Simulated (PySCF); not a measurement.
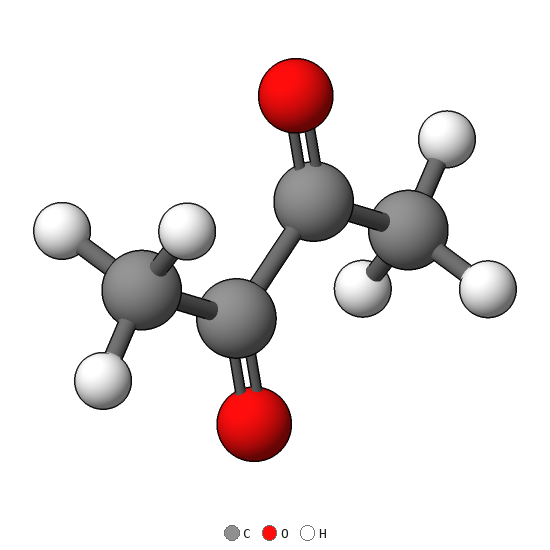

(Drawn from a calculation with PySCF.)

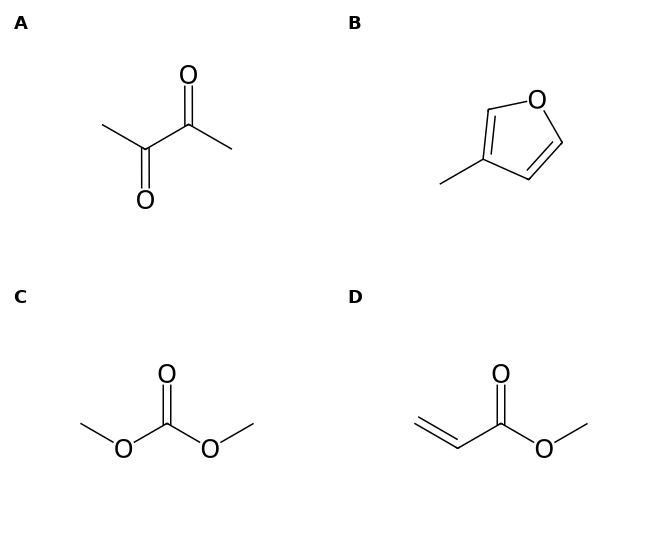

> The first picture shows one of the molecules drawn in the second. Which?

A, `CC(=O)C(C)=O`.

Time and hardware: 4 timed runs behind this (inputs of 12 atoms) took 25 to 59 s of wall time each, on one thread of Arm Neoverse V1 or Arm Neoverse V2. The hosts were shared, so the times are rough.
